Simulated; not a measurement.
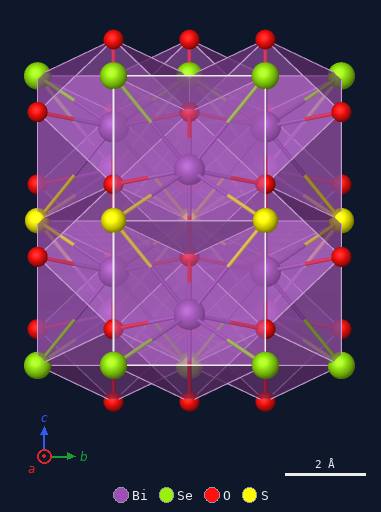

This is the input geometry for a relaxation of crystalline Bi₄SeSO₄ (built on the oxychalcogenide host type). A polyhedral model of the conventional cell (2 times the calculation's cell), seen along the a axis. Lengths and directions refer to the drawn axes.

The calculation used an electronic-structure code, DFT, PBE-D3(BJ), plane waves, PAW.

The input:
```yaml
crystal:
  lattice:
    - [6.2947175, -1.90586949, 0.0]
    - [6.2947175, 1.90586949, 0.0]
    - [-2.30818207, 0.0, 7.26565288]
  atoms:
    - { symbol: Bi, position: [0.35273068, 0.35273068, 0.17636534] }
    - { symbol: Bi, position: [0.64726932, 0.64726932, 0.32363466] }
    - { symbol: Se, position: [0.0, 0.0, 0.0] }
    - { symbol: O, position: [0.75, 0.75, 0.125] }
    - { symbol: O, position: [0.25, 0.25, 0.375] }
    - { symbol: Bi, position: [0.35273068, 0.35273068, 0.67636534] }
    - { symbol: Bi, position: [0.64726932, 0.64726932, 0.82363466] }
    - { symbol: S, position: [0.0, 0.0, 0.5] }
    - { symbol: O, position: [0.75, 0.75, 0.625] }
    - { symbol: O, position: [0.25, 0.25, 0.875] }
kpoints:
  mp_grid: { grid: [6, 6, 4] }
hamiltonian:
  xc: pbe
  dispersion: d3bj
scf:
  occupations: { method: fermi_dirac, width: 0.02 }
relax:
  f_tol: 0.005
  cell: {}
```

Run as
```bash
dft run input.yaml --threads 4 --pin off --max-ram 6451MiB --backend cpu --events-out ev --progress --plain --runs-dir out
```

**What does the optimiser find from here?**

The energy falls by 23.8 meV per atom in 7 accepted moves (9 points after the start). The largest force component goes from 1.4 to 0.0013 eV/Å. The pressure goes from 6.23 to 0.01 GPa. At 2 points the geometry stayed and the basis and grid were re-selected for the new cell (energy shift of 1.3 meV per atom at most each time). The largest moves relative to the cell, 0.071 Å, are those of Bi2 and Bi6. Bi6 goes along [3 0 −1]. By element the largest moves are Bi 0.071 Å, O 0.019 Å. S and Se stay in place. The drawn cell changes as follows: a 12.589 → 12.656 Å (+0.5 %), b 3.812 → 3.863 Å (+1.4 %), c 7.623 → 7.725 Å (+1.3 %), β 107.6° → 107.5°; the volume changes by +3.3 %. Some distances before and after: Bi2–O4 2.270 → 2.337 Å, Bi1–O10 2.270 → 2.319 Å, Bi1–O5 2.270 → 2.311 Å, Bi1–S8 3.223 → 3.246 Å. Bond angles that change, for instance: Bi2–O9–Bi7 114.2° → 111.5°, O5–Bi6–O10 114.2° → 111.8°. The space group stays C2/m (No. 12). The run took 83 s on 4 threads of Arm Neoverse V1 (shared host), peak memory 0.91 GiB.

Final geometry:

```xyz
10
Lattice="6.3278 -1.9317 0.0010 6.3278 1.9317 0.0010 -2.3192 0.0000 7.3686" Properties=species:S:1:pos:R:3 pbc="T T T"
Bi    4.0752    0.0000    1.3166
Bi    7.3718    0.0000    2.3996
Se   -2.3192    0.0000    7.3686
O     9.1843    0.0000    0.9242
O     2.2760    0.0000    2.7669
Bi    2.9646    0.0000    4.9710
Bi    6.2612    0.0000    6.0539
S    11.4960    0.0000    3.6863
O     8.0605    0.0000    4.6037
O     1.1522    0.0000    6.4464
```

The end point in the same view:

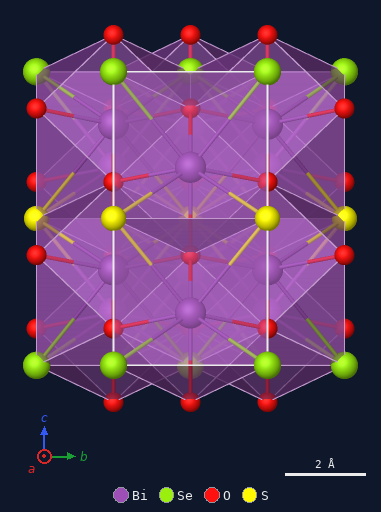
